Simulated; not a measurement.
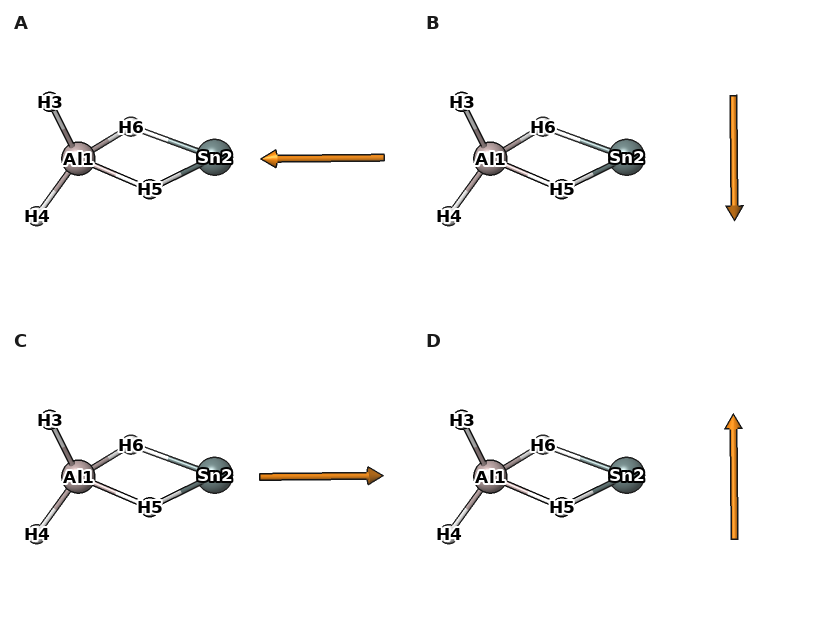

The same molecule four times, each with an arrow. Charge 0, doublet. The geometry was computed by an optimisation with PBE0-D4/def2-TZVP. No frequency run is at hand to confirm it as a minimum. Method: UKS PBE0-D4/def2-TZVP, core potentials on Sn.

Question: Which arrow points along the dipole moment, from the negative to the positive end?

Answer: C. The dipole moment is 1.57 D; it points from the side of H3, H4 to the side of Sn2 (the outermost atoms at the two ends).

Timing: the PBE0-D4/def2-TZVP relaxation behind this (6 atoms in its input) took 26 s of wall time on 2 threads of Arm Neoverse V1. The host was shared with other jobs. The program was a development build.
